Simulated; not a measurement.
# Molecular dynamics, with input and output: CH₄ClInO (part 1 of 3)

- system: CH₄ClInO
- method: RKS PBE0/def2-SVP

It belongs to a series of runs on one base structure; here: dynamics from the highest image of the converged band. Figures and captions count atoms from 1; the log counts them from 0 in places.

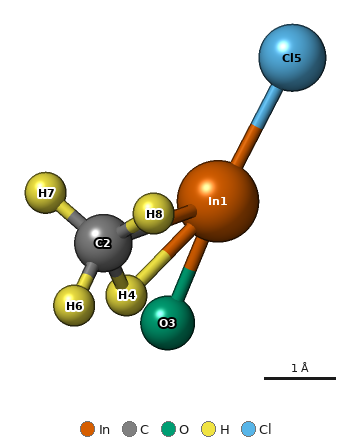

*The input geometry (ball-and-stick view, seen at a tilt; atoms are numbered from 1 in the order of the input). Sticks mark near contacts.*

Bond lengths as drawn: Cl–In 2.31 Å, C–H 1.10 to 1.36 Å, C–In 2.54 Å, H–In 2.02 Å and In–O 1.92 Å.

**Input**
```yaml
crystal:
  periodic: [false, false, false]
  atoms:
    - { symbol: In, position_ang: [-0.978806, -0.329803, -1.168771] }
    - { symbol: C, position_ang: [0.586503, 0.247397, 0.743381] }
    - { symbol: O, position_ang: [0.009022, -1.916197, -0.728384] }
    - { symbol: H, position_ang: [0.443475, -0.955097, 0.122649] }
    - { symbol: Cl, position_ang: [-2.320996, 1.382235, -1.956037] }
    - { symbol: H, position_ang: [1.556929, -0.07075, 1.160882] }
    - { symbol: H, position_ang: [-0.094439, 0.434045, 1.587917] }
    - { symbol: H, position_ang: [0.798109, 1.208169, 0.238464] }
basis:
  gaussian: { orbitals: def2-SVP }
hamiltonian:
  xc: pbe0
md:
  timestep: 0.5
  n_steps: 200
  ensemble: nve
  temperature: 300.0
  initial_velocities: maxwell_boltzmann
  seed: 7075
```

Launch command:
```bash
dft run input.yaml --threads 2 --pin off --max-ram 3072MiB --backend cpu --events-out ev --progress --plain --runs-dir out
```

**Output**
```
Engine: dft, x86_64-unknown-linux-gnu
Functional definition: PBE0
  parameter a = 0.25
  parameter kappa = 0.804
  parameter beta = 0.06672455060314922
  exchange = (1 - a)*pbe_x(kappa = kappa, mu = beta*pi^2/3) + a*exact_x
  correlation = pbe_c(beta = beta)
1060 factors; integrals over basis functions are off by at most 2.7e-4 eV
mean field evaluation 1: about -20818.7064 eV, gradient 7.0e1 eV
mean field evaluation 2: about -20650.4613 eV, gradient 1.9e2 eV
mean field evaluation 4: about -20829.7146 eV, gradient 1.1e1 eV
mean field evaluation 8: about -20830.1769 eV, gradient 5.4e-1 eV
mean field evaluation 16: about -20830.2102 eV, gradient 9.9e-5 eV
mean field -20830.21019923 eV, -765.4961055981 hartree, gradient 3.7e-5 eV, S^2 0.000000; 0 other end points of the search recorded, 0 dependent functions left out
the calculation of the forces begins
reference -20830.21023292 eV, -765.4961068364 hartree; 28, 28 occupied and 64, 64 virtual orbitals, 1060 factors
md step     0: t =     0.00 fs  T =   300.0 K  F+E_penalty+E_count = -20830.21019923 eV  E_kin = 0.232668 eV  conserved = -20829.97753123 eV  (30 SCF iters)
these checks for a lower state are left out or cut short: starts, cluster_reference, orbital_swaps, neighbouring_geometries, increment
1060 factors; integrals over basis functions are off by at most 2.8e-4 eV
mean field -20830.20865624 eV, -765.4960488943 hartree, gradient 2.2e-5 eV, S^2 0.000000; 0 other end points of the search recorded, 0 dependent functions left out
the calculation of the forces begins
reference -20830.20868993 eV, -765.4960501325 hartree; 28, 28 occupied and 64, 64 virtual orbitals, 1060 factors
md step     1: t =     0.50 fs  T =   298.0 K  F+E_penalty+E_count = -20830.20865624 eV  E_kin = 0.231152 eV  conserved = -20829.97750380 eV  (34 SCF iters)
[... from here on the SCF iterations and repeated set-up lines of each step are left out, up to the last step ...]
md step     2: t =     1.00 fs  T =   293.2 K  F+E_penalty+E_count = -20830.20485075 eV  E_kin = 0.227415 eV  conserved = -20829.97743616 eV  (34 SCF iters)
md step     3: t =     1.50 fs  T =   286.9 K  F+E_penalty+E_count = -20830.19983608 eV  E_kin = 0.222489 eV  conserved = -20829.97734676 eV  (34 SCF iters)
md step     4: t =     2.00 fs  T =   280.8 K  F+E_penalty+E_count = -20830.19502101 eV  E_kin = 0.217766 eV  conserved = -20829.97725492 eV  (34 SCF iters)
md step     5: t =     2.50 fs  T =   276.8 K  F+E_penalty+E_count = -20830.19186567 eV  E_kin = 0.214691 eV  conserved = -20829.97717473 eV  (34 SCF iters)
md step     6: t =     3.00 fs  T =   276.6 K  F+E_penalty+E_count = -20830.19165642 eV  E_kin = 0.214545 eV  conserved = -20829.97711136 eV  (34 SCF iters)
md step     7: t =     3.50 fs  T =   281.6 K  F+E_penalty+E_count = -20830.19542013 eV  E_kin = 0.218360 eV  conserved = -20829.97705982 eV  (34 SCF iters)
md step     8: t =     4.00 fs  T =   292.7 K  F+E_penalty+E_count = -20830.20399941 eV  E_kin = 0.226993 eV  conserved = -20829.97700632 eV  (34 SCF iters)
md step     9: t =     4.50 fs  T =   311.2 K  F+E_penalty+E_count = -20830.21827526 eV  E_kin = 0.241346 eV  conserved = -20829.97692974 eV  (34 SCF iters)
md step    10: t =     5.00 fs  T =   338.7 K  F+E_penalty+E_count = -20830.23950263 eV  E_kin = 0.262696 eV  conserved = -20829.97680706 eV  (34 SCF iters)
md step    11: t =     5.50 fs  T =   377.9 K  F+E_penalty+E_count = -20830.26968541 eV  E_kin = 0.293065 eV  conserved = -20829.97662036 eV  (34 SCF iters)
md step    12: t =     6.00 fs  T =   432.6 K  F+E_penalty+E_count = -20830.31187288 eV  E_kin = 0.335499 eV  conserved = -20829.97637397 eV  (34 SCF iters)
md step    13: t =     6.50 fs  T =   508.1 K  F+E_penalty+E_count = -20830.37014323 eV  E_kin = 0.394024 eV  conserved = -20829.97611897 eV  (33 SCF iters)
md step    14: t =     7.00 fs  T =   609.7 K  F+E_penalty+E_count = -20830.44888434 eV  E_kin = 0.472884 eV  conserved = -20829.97600067 eV  (33 SCF iters)
md step    15: t =     7.50 fs  T =   740.6 K  F+E_penalty+E_count = -20830.55072215 eV  E_kin = 0.574403 eV  conserved = -20829.97631964 eV  (33 SCF iters)
md step    16: t =     8.00 fs  T =   895.8 K  F+E_penalty+E_count = -20830.67228712 eV  E_kin = 0.694719 eV  conserved = -20829.97756778 eV  (33 SCF iters)
md step    17: t =     8.50 fs  T =  1053.8 K  F+E_penalty+E_count = -20830.79754910 eV  E_kin = 0.817266 eV  conserved = -20829.98028332 eV  (30 SCF iters)
md step    18: t =     9.00 fs  T =  1169.7 K  F+E_penalty+E_count = -20830.89149326 eV  E_kin = 0.907157 eV  conserved = -20829.98433664 eV  (32 SCF iters)
md step    19: t =     9.50 fs  T =  1183.5 K  F+E_penalty+E_count = -20830.90525382 eV  E_kin = 0.917858 eV  conserved = -20829.98739544 eV  (32 SCF iters)
md step    20: t =    10.00 fs  T =  1068.8 K  F+E_penalty+E_count = -20830.81332192 eV  E_kin = 0.828910 eV  conserved = -20829.98441175 eV  (32 SCF iters)
md step    21: t =    10.50 fs  T =   911.2 K  F+E_penalty+E_count = -20830.68079528 eV  E_kin = 0.706701 eV  conserved = -20829.97409462 eV  (32 SCF iters)
md step    22: t =    11.00 fs  T =   897.0 K  F+E_penalty+E_count = -20830.66383038 eV  E_kin = 0.695701 eV  conserved = -20829.96812967 eV  (32 SCF iters)
md step    23: t =    11.50 fs  T =  1120.1 K  F+E_penalty+E_count = -20830.84473060 eV  E_kin = 0.868672 eV  conserved = -20829.97605862 eV  (32 SCF iters)
md step    24: t =    12.00 fs  T =  1450.3 K  F+E_penalty+E_count = -20831.11165936 eV  E_kin = 1.124802 eV  conserved = -20829.98685760 eV  (32 SCF iters)
md step    25: t =    12.50 fs  T =  1689.9 K  F+E_penalty+E_count = -20831.30034012 eV  E_kin = 1.310632 eV  conserved = -20829.98970842 eV  (32 SCF iters)
md step    26: t =    13.00 fs  T =  1758.4 K  F+E_penalty+E_count = -20831.35025713 eV  E_kin = 1.363744 eV  conserved = -20829.98651303 eV  (32 SCF iters)
md step    27: t =    13.50 fs  T =  1692.2 K  F+E_penalty+E_count = -20831.29449858 eV  E_kin = 1.312388 eV  conserved = -20829.98211072 eV  (33 SCF iters)
md step    28: t =    14.00 fs  T =  1565.8 K  F+E_penalty+E_count = -20831.19304268 eV  E_kin = 1.214340 eV  conserved = -20829.97870309 eV  (32 SCF iters)
md step    29: t =    14.50 fs  T =  1443.8 K  F+E_penalty+E_count = -20831.09627258 eV  E_kin = 1.119717 eV  conserved = -20829.97655595 eV  (32 SCF iters)
md step    30: t =    15.00 fs  T =  1369.5 K  F+E_penalty+E_count = -20831.03748615 eV  E_kin = 1.062127 eV  conserved = -20829.97535954 eV  (33 SCF iters)
md step    31: t =    15.50 fs  T =  1368.0 K  F+E_penalty+E_count = -20831.03582307 eV  E_kin = 1.060997 eV  conserved = -20829.97482656 eV  (32 SCF iters)
md step    32: t =    16.00 fs  T =  1450.7 K  F+E_penalty+E_count = -20831.09992906 eV  E_kin = 1.125079 eV  conserved = -20829.97485004 eV  (32 SCF iters)
md step    33: t =    16.50 fs  T =  1616.7 K  F+E_penalty+E_count = -20831.22935707 eV  E_kin = 1.253818 eV  conserved = -20829.97553928 eV  (32 SCF iters)
md step    34: t =    17.00 fs  T =  1851.2 K  F+E_penalty+E_count = -20831.41293578 eV  E_kin = 1.435692 eV  conserved = -20829.97724366 eV  (32 SCF iters)
md step    35: t =    17.50 fs  T =  2119.0 K  F+E_penalty+E_count = -20831.62389318 eV  E_kin = 1.643380 eV  conserved = -20829.98051296 eV  (32 SCF iters)
md step    36: t =    18.00 fs  T =  2356.1 K  F+E_penalty+E_count = -20831.81300293 eV  E_kin = 1.827313 eV  conserved = -20829.98569042 eV  (29 SCF iters)
md step    37: t =    18.50 fs  T =  2470.2 K  F+E_penalty+E_count = -20831.90725227 eV  E_kin = 1.915801 eV  conserved = -20829.99145086 eV  (32 SCF iters)
md step    38: t =    19.00 fs  T =  2377.8 K  F+E_penalty+E_count = -20831.83646222 eV  E_kin = 1.844108 eV  conserved = -20829.99235433 eV  (32 SCF iters)
md step    39: t =    19.50 fs  T =  2107.7 K  F+E_penalty+E_count = -20831.61603963 eV  E_kin = 1.634622 eV  conserved = -20829.98141768 eV  (32 SCF iters)
md step    40: t =    20.00 fs  T =  1884.1 K  F+E_penalty+E_count = -20831.42770313 eV  E_kin = 1.461235 eV  conserved = -20829.96646779 eV  (32 SCF iters)
md step    41: t =    20.50 fs  T =  1953.8 K  F+E_penalty+E_count = -20831.48484507 eV  E_kin = 1.515320 eV  conserved = -20829.96952525 eV  (32 SCF iters)
md step    42: t =    21.00 fs  T =  2269.2 K  F+E_penalty+E_count = -20831.74541613 eV  E_kin = 1.759900 eV  conserved = -20829.98551586 eV  (32 SCF iters)
md step    43: t =    21.50 fs  T =  2555.7 K  F+E_penalty+E_count = -20831.97502065 eV  E_kin = 1.982072 eV  conserved = -20829.99294840 eV  (32 SCF iters)
md step    44: t =    22.00 fs  T =  2640.1 K  F+E_penalty+E_count = -20832.03745911 eV  E_kin = 2.047542 eV  conserved = -20829.98991742 eV  (32 SCF iters)
md step    45: t =    22.50 fs  T =  2536.9 K  F+E_penalty+E_count = -20831.95153218 eV  E_kin = 1.967512 eV  conserved = -20829.98402029 eV  (32 SCF iters)
md step    46: t =    23.00 fs  T =  2339.1 K  F+E_penalty+E_count = -20831.79344960 eV  E_kin = 1.814079 eV  conserved = -20829.97937109 eV  (32 SCF iters)
md step    47: t =    23.50 fs  T =  2132.5 K  F+E_penalty+E_count = -20831.63049767 eV  E_kin = 1.653909 eV  conserved = -20829.97658854 eV  (32 SCF iters)
md step    48: t =    24.00 fs  T =  1973.2 K  F+E_penalty+E_count = -20831.50550002 eV  E_kin = 1.530320 eV  conserved = -20829.97518050 eV  (33 SCF iters)
md step    49: t =    24.50 fs  T =  1890.8 K  F+E_penalty+E_count = -20831.44110230 eV  E_kin = 1.466458 eV  conserved = -20829.97464393 eV  (33 SCF iters)
md step    50: t =    25.00 fs  T =  1897.3 K  F+E_penalty+E_count = -20831.44621661 eV  E_kin = 1.471486 eV  conserved = -20829.97473107 eV  (33 SCF iters)
md step    51: t =    25.50 fs  T =  1990.8 K  F+E_penalty+E_count = -20831.51944420 eV  E_kin = 1.543969 eV  conserved = -20829.97547518 eV  (33 SCF iters)
md step    52: t =    26.00 fs  T =  2155.1 K  F+E_penalty+E_count = -20831.64863035 eV  E_kin = 1.671446 eV  conserved = -20829.97718428 eV  (32 SCF iters)
md step    53: t =    26.50 fs  T =  2354.8 K  F+E_penalty+E_count = -20831.80669806 eV  E_kin = 1.826319 eV  conserved = -20829.98037948 eV  (32 SCF iters)
md step    54: t =    27.00 fs  T =  2527.1 K  F+E_penalty+E_count = -20831.94531720 eV  E_kin = 1.959930 eV  conserved = -20829.98538766 eV  (28 SCF iters)
md step    55: t =    27.50 fs  T =  2582.5 K  F+E_penalty+E_count = -20831.99383993 eV  E_kin = 2.002896 eV  conserved = -20829.99094366 eV  (31 SCF iters)
md step    56: t =    28.00 fs  T =  2441.0 K  F+E_penalty+E_count = -20831.88497987 eV  E_kin = 1.893127 eV  conserved = -20829.99185285 eV  (32 SCF iters)
md step    57: t =    28.50 fs  T =  2131.1 K  F+E_penalty+E_count = -20831.63417999 eV  E_kin = 1.652823 eV  conserved = -20829.98135698 eV  (31 SCF iters)
md step    58: t =    29.00 fs  T =  1871.6 K  F+E_penalty+E_count = -20831.41820814 eV  E_kin = 1.451573 eV  conserved = -20829.96663521 eV  (31 SCF iters)
md step    59: t =    29.50 fs  T =  1908.4 K  F+E_penalty+E_count = -20831.44907428 eV  E_kin = 1.480054 eV  conserved = -20829.96901989 eV  (33 SCF iters)
md step    60: t =    30.00 fs  T =  2203.7 K  F+E_penalty+E_count = -20831.69368496 eV  E_kin = 1.709105 eV  conserved = -20829.98457989 eV  (31 SCF iters)
md step    61: t =    30.50 fs  T =  2489.4 K  F+E_penalty+E_count = -20831.92305392 eV  E_kin = 1.930697 eV  conserved = -20829.99235727 eV  (31 SCF iters)
md step    62: t =    31.00 fs  T =  2586.4 K  F+E_penalty+E_count = -20831.99573058 eV  E_kin = 2.005946 eV  conserved = -20829.98978461 eV  (31 SCF iters)
md step    63: t =    31.50 fs  T =  2499.9 K  F+E_penalty+E_count = -20831.92296444 eV  E_kin = 1.938829 eV  conserved = -20829.98413555 eV  (32 SCF iters)
md step    64: t =    32.00 fs  T =  2316.8 K  F+E_penalty+E_count = -20831.77636916 eV  E_kin = 1.796798 eV  conserved = -20829.97957072 eV  (32 SCF iters)
md step    65: t =    32.50 fs  T =  2120.5 K  F+E_penalty+E_count = -20831.62136829 eV  E_kin = 1.644577 eV  conserved = -20829.97679102 eV  (32 SCF iters)
md step    66: t =    33.00 fs  T =  1966.5 K  F+E_penalty+E_count = -20831.50045319 eV  E_kin = 1.525109 eV  conserved = -20829.97534371 eV  (32 SCF iters)
md step    67: t =    33.50 fs  T =  1885.2 K  F+E_penalty+E_count = -20831.43679179 eV  E_kin = 1.462055 eV  conserved = -20829.97473714 eV  (32 SCF iters)
md step    68: t =    34.00 fs  T =  1889.9 K  F+E_penalty+E_count = -20831.44045172 eV  E_kin = 1.465737 eV  conserved = -20829.97471516 eV  (32 SCF iters)
md step    69: t =    34.50 fs  T =  1981.3 K  F+E_penalty+E_count = -20831.51190516 eV  E_kin = 1.536623 eV  conserved = -20829.97528228 eV  (32 SCF iters)
md step    70: t =    35.00 fs  T =  2147.2 K  F+E_penalty+E_count = -20831.64195391 eV  E_kin = 1.665256 eV  conserved = -20829.97669789 eV  (32 SCF iters)
md step    71: t =    35.50 fs  T =  2357.9 K  F+E_penalty+E_count = -20831.80816424 eV  E_kin = 1.828724 eV  conserved = -20829.97943989 eV  (32 SCF iters)
md step    72: t =    36.00 fs  T =  2559.3 K  F+E_penalty+E_count = -20831.96882833 eV  E_kin = 1.984902 eV  conserved = -20829.98392585 eV  (28 SCF iters)
md step    73: t =    36.50 fs  T =  2669.5 K  F+E_penalty+E_count = -20832.05976661 eV  E_kin = 2.070326 eV  conserved = -20829.98944013 eV  (32 SCF iters)
md step    74: t =    37.00 fs  T =  2603.4 K  F+E_penalty+E_count = -20832.01101282 eV  E_kin = 2.019061 eV  conserved = -20829.99195205 eV  (32 SCF iters)
md step    75: t =    37.50 fs  T =  2355.3 K  F+E_penalty+E_count = -20831.81115959 eV  E_kin = 1.826661 eV  conserved = -20829.98449828 eV  (32 SCF iters)
md step    76: t =    38.00 fs  T =  2097.1 K  F+E_penalty+E_count = -20831.59591865 eV  E_kin = 1.626458 eV  conserved = -20829.96946082 eV  (32 SCF iters)
md step    77: t =    38.50 fs  T =  2089.0 K  F+E_penalty+E_count = -20831.58700277 eV  E_kin = 1.620175 eV  conserved = -20829.96682816 eV  (30 SCF iters)
md step    78: t =    39.00 fs  T =  2372.6 K  F+E_penalty+E_count = -20831.82098208 eV  E_kin = 1.840079 eV  conserved = -20829.98090303 eV  (31 SCF iters)
md step    79: t =    39.50 fs  T =  2712.6 K  F+E_penalty+E_count = -20832.09517899 eV  E_kin = 2.103790 eV  conserved = -20829.99138888 eV  (32 SCF iters)
md step    80: t =    40.00 fs  T =  2892.5 K  F+E_penalty+E_count = -20832.23416231 eV  E_kin = 2.243310 eV  conserved = -20829.99085234 eV  (32 SCF iters)
md step    81: t =    40.50 fs  T =  2877.9 K  F+E_penalty+E_count = -20832.21757528 eV  E_kin = 2.231973 eV  conserved = -20829.98560232 eV  (32 SCF iters)
md step    82: t =    41.00 fs  T =  2742.8 K  F+E_penalty+E_count = -20832.10797733 eV  E_kin = 2.127216 eV  conserved = -20829.98076165 eV  (32 SCF iters)
md step    83: t =    41.50 fs  T =  2573.1 K  F+E_penalty+E_count = -20831.97322629 eV  E_kin = 1.995566 eV  conserved = -20829.97766012 eV  (32 SCF iters)
md step    84: t =    42.00 fs  T =  2429.4 K  F+E_penalty+E_count = -20831.86015134 eV  E_kin = 1.884135 eV  conserved = -20829.97601617 eV  (32 SCF iters)
md step    85: t =    42.50 fs  T =  2346.3 K  F+E_penalty+E_count = -20831.79497837 eV  E_kin = 1.819664 eV  conserved = -20829.97531392 eV  (32 SCF iters)
md step    86: t =    43.00 fs  T =  2339.4 K  F+E_penalty+E_count = -20831.78955695 eV  E_kin = 1.814339 eV  conserved = -20829.97521768 eV  (32 SCF iters)
md step    87: t =    43.50 fs  T =  2411.5 K  F+E_penalty+E_count = -20831.84590681 eV  E_kin = 1.870267 eV  conserved = -20829.97563987 eV  (32 SCF iters)
md step    88: t =    44.00 fs  T =  2553.9 K  F+E_penalty+E_count = -20831.95743787 eV  E_kin = 1.980691 eV  conserved = -20829.97674682 eV  (32 SCF iters)
md step    89: t =    44.50 fs  T =  2743.4 K  F+E_penalty+E_count = -20832.10663540 eV  E_kin = 2.127686 eV  conserved = -20829.97894908 eV  (32 SCF iters)
md step    90: t =    45.00 fs  T =  2935.8 K  F+E_penalty+E_count = -20832.25966059 eV  E_kin = 2.276915 eV  conserved = -20829.98274591 eV  (28 SCF iters)
md step    91: t =    45.50 fs  T =  3059.8 K  F+E_penalty+E_count = -20832.36108864 eV  E_kin = 2.373093 eV  conserved = -20829.98799602 eV  (32 SCF iters)
md step    92: t =    46.00 fs  T =  3028.6 K  F+E_penalty+E_count = -20832.34094556 eV  E_kin = 2.348893 eV  conserved = -20829.99205218 eV  (30 SCF iters)
md step    93: t =    46.50 fs  T =  2800.2 K  F+E_penalty+E_count = -20832.16015655 eV  E_kin = 2.171740 eV  conserved = -20829.98841684 eV  (30 SCF iters)
md step    94: t =    47.00 fs  T =  2483.6 K  F+E_penalty+E_count = -20831.90054700 eV  E_kin = 1.926149 eV  conserved = -20829.97439811 eV  (31 SCF iters)
md step    95: t =    47.50 fs  T =  2335.8 K  F+E_penalty+E_count = -20831.77709093 eV  E_kin = 1.811536 eV  conserved = -20829.96555453 eV  (31 SCF iters)
md step    96: t =    48.00 fs  T =  2498.4 K  F+E_penalty+E_count = -20831.91339225 eV  E_kin = 1.937643 eV  conserved = -20829.97574896 eV  (31 SCF iters)
md step    97: t =    48.50 fs  T =  2806.8 K  F+E_penalty+E_count = -20832.16602934 eV  E_kin = 2.176812 eV  conserved = -20829.98921756 eV  (31 SCF iters)
md step    98: t =    49.00 fs  T =  3009.2 K  F+E_penalty+E_count = -20832.32569668 eV  E_kin = 2.333835 eV  conserved = -20829.99186187 eV  (31 SCF iters)
md step    99: t =    49.50 fs  T =  3014.2 K  F+E_penalty+E_count = -20832.32505527 eV  E_kin = 2.337696 eV  conserved = -20829.98735897 eV  (31 SCF iters)
md step   100: t =    50.00 fs  T =  2874.2 K  F+E_penalty+E_count = -20832.21110934 eV  E_kin = 2.229089 eV  conserved = -20829.98202000 eV  (31 SCF iters)
md step   101: t =    50.50 fs  T =  2679.2 K  F+E_penalty+E_count = -20832.05610965 eV  E_kin = 2.077888 eV  conserved = -20829.97822183 eV  (31 SCF iters)
md step   102: t =    51.00 fs  T =  2501.3 K  F+E_penalty+E_count = -20831.91594309 eV  E_kin = 1.939922 eV  conserved = -20829.97602089 eV  (32 SCF iters)
md step   103: t =    51.50 fs  T =  2385.0 K  F+E_penalty+E_count = -20831.82464438 eV  E_kin = 1.849716 eV  conserved = -20829.97492798 eV  (32 SCF iters)
md step   104: t =    52.00 fs  T =  2353.3 K  F+E_penalty+E_count = -20831.79970156 eV  E_kin = 1.825142 eV  conserved = -20829.97455925 eV  (32 SCF iters)
md step   105: t =    52.50 fs  T =  2414.2 K  F+E_penalty+E_count = -20831.84713112 eV  E_kin = 1.872371 eV  conserved = -20829.97476043 eV  (32 SCF iters)
md step   106: t =    53.00 fs  T =  2563.3 K  F+E_penalty+E_count = -20831.96362313 eV  E_kin = 1.988013 eV  conserved = -20829.97561025 eV  (31 SCF iters)
md step   107: t =    53.50 fs  T =  2782.5 K  F+E_penalty+E_count = -20832.13541957 eV  E_kin = 2.157997 eV  conserved = -20829.97742285 eV  (31 SCF iters)
```

Timing: the PBE0/def2-SVP dynamics run behind this (8 atoms in its input) needed 3.7 min of wall time on 2 threads of AMD EPYC 9R45 (Zen 5), with a peak memory of 0.22 GiB. The host was shared, and the program was a development build.
